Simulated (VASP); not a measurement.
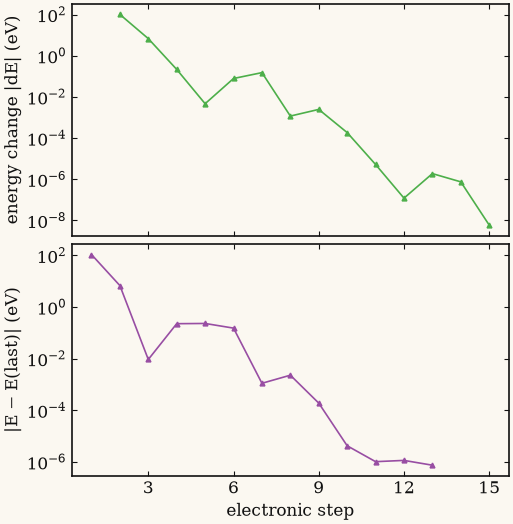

The plot shows the electronic steps of a calculation: energy change |dE|, distance of the free energy from its last value. Energy differences below 3 × 10⁻⁸ eV aren't drawn.

CuI (2 atoms in the cell), run with VASP.

INCAR
```
ENCUT = 520.000000
EDIFF = 1.00e-07
GGA = PE
PREC = Accurate
IBRION = -1
ISIF = 2
NBANDS = 16
NSW = 0
LCHARG = .FALSE.
LWAVE = .FALSE.
LREAL = .FALSE.
LASPH = .FALSE.
ISMEAR = -5
SIGMA = 0.01
LMAXMIX = 4
NELM = 78
```

KPOINTS
```
KPOINTS created by Atomic Simulation Environment
0
Gamma
8 8 8
0 0 0
```

POSCAR
```
Cu I
 1.0000000000000000
     0.0000000000000000    3.0120291186310792    3.0120291186310792
     3.0120291186310792    0.0000000000000000    3.0120291186310792
     3.0120291186310792    3.0120291186310792    0.0000000000000000
 Cu  I
   1   1
Cartesian
  0.0000000000000000  0.0000000000000000  0.0000000000000000
  1.5060145593155396  1.5060145593155396  1.5060145593155396
```

How did this run end?

Converged, in 15 steps. The energy change falls unevenly and jumps up by a factor of two or more 3 times on the way down, most sharply at step 6 (by a factor of about 15). The jump at step 6 comes where the charge density, held fixed for the first 5 steps, starts to be updated.

Run time: the VASP run behind this (2 atoms in its input) needed 22 s (wall time) on one MPI rank of Intel Xeon Platinum 8488C. Command: `mpirun -np 1 vasp_std`. The host was shared, so the time is rough.
